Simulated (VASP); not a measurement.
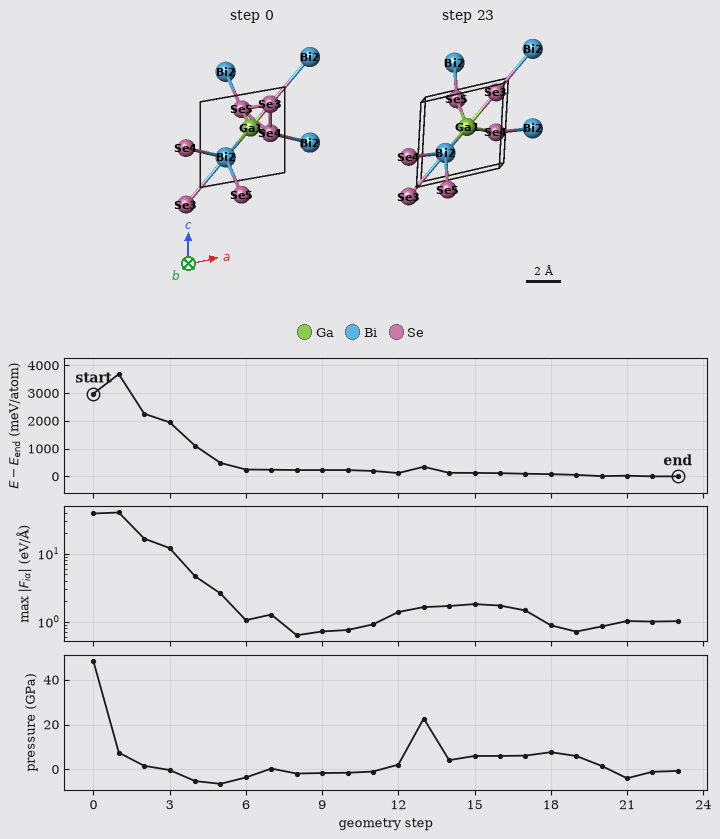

First and last geometry of a relaxation of solid GaBiSe$_{3}$ (a generated structure, set up in R3m), with the history of the run. The picture is a ball-and-stick view of the cell of the calculation, seen along the b axis.

The run lets cell and atoms move.

All numbers below come from Kohn-Sham DFT of a periodic cell, PBE, VASP PAW PBE potentials, recommended in VASP.

The input:
```
PREC = Normal
ENCUT = 520
EDIFF = 1E-4
ISMEAR = 0
SIGMA = 0.15
LREAL = F
LASPH = T
NELM = 60
ALGO = Fast
ISIF = 3
LWAVE = F
LCHARG = F
GGA = PE
IBRION = 2
NSW = 24
EDIFFG = -0.08
```

Launched with:
```bash
cat potpaw_PBE.64/Ga_d/POTCAR potpaw_PBE.64/Bi_d/POTCAR potpaw_PBE.64/Se/POTCAR > POTCAR
mpirun -np 1 vasp_std > vasp.out
```

Question: Read the history and describe the run.

Answer: The relaxation stopped without meeting its thresholds, so the last structure isn't shown to be converged. After 23 geometry steps the energy has fallen by 2983 meV per atom. Largest force component: 39 eV/Å at the start, 1 eV/Å at the end. The pressure goes from 48.34 to −0.76 GPa. The largest moves relative to the cell, 0.58 Å, are those of Se3, Se4 and Se5. Se3 goes along [2 −3 2]. Largest moves by element: Se 0.58 Å, Ga 0.50 Å, Bi 0.19 Å. Cell: a = b = c 5.223 → 5.267 Å (+0.8 %), α 77.9° → 70.8°, β 77.9° → 70.8°, γ 77.9° → 70.8°. Volume −5.9 %. Near-neighbour distances that change, for instance: Se3–Se4 4.333 → 3.039 Å, Ga1–Se3 1.834 → 2.690 Å, Se3–Se4 (another image) 2.235 → 3.062 Å, Ga1–Bi2 3.186 → 2.784 Å. Near contacts open, among them: Se3–Se4 (2.24 → 3.06 Å), Se3–Se5 (2.24 → 3.06 Å), Se4–Se5 (2.24 → 3.06 Å). Bond angles that change, for instance: Se3–Ga1–Se4 75.1° → 69.4°, Bi2–Ga1–Se3 135.3° → 138.9°. The space group stays R3m (No. 160). At step 1 the optimiser overshot: the energy rose above the start, and later steps came back.

Cost: the PBE cell relaxation behind this (5 atoms in its input) lasted 6.9 min of wall time on one MPI rank of Intel Xeon Platinum 8259CL (Skylake/Cascade Lake). The host was shared, so the time is rough.
